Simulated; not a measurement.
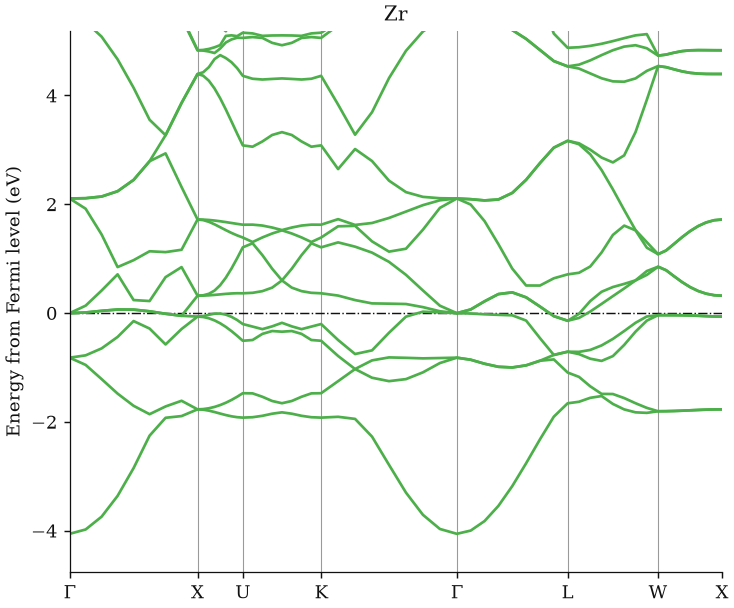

Band structure of Zr, space group Fd-3m, 2 atoms in the cell. DFT, PBE, all-electron PAW with datasets made for the crystal, scalar-relativistic, no spin polarisation, 10×10×10 k mesh. Energies are counted from the Fermi level. The path runs straight from each named point to the next.

A metal: bands cross the Fermi level along this path. The last band that the electron count would fill rises to 0.06 eV above the Fermi level between Γ and X, leaving holes there, and the next band dips to 0.14 eV below it at L, holding electrons: an overlap of 0.21 eV. At X the nearest levels lie 0.07 eV below and 0.32 eV above the Fermi level.

Time and hardware: the run behind this (2 atoms in its input) needed 21 s of wall time on one thread (processor not recorded). The program was a development build.
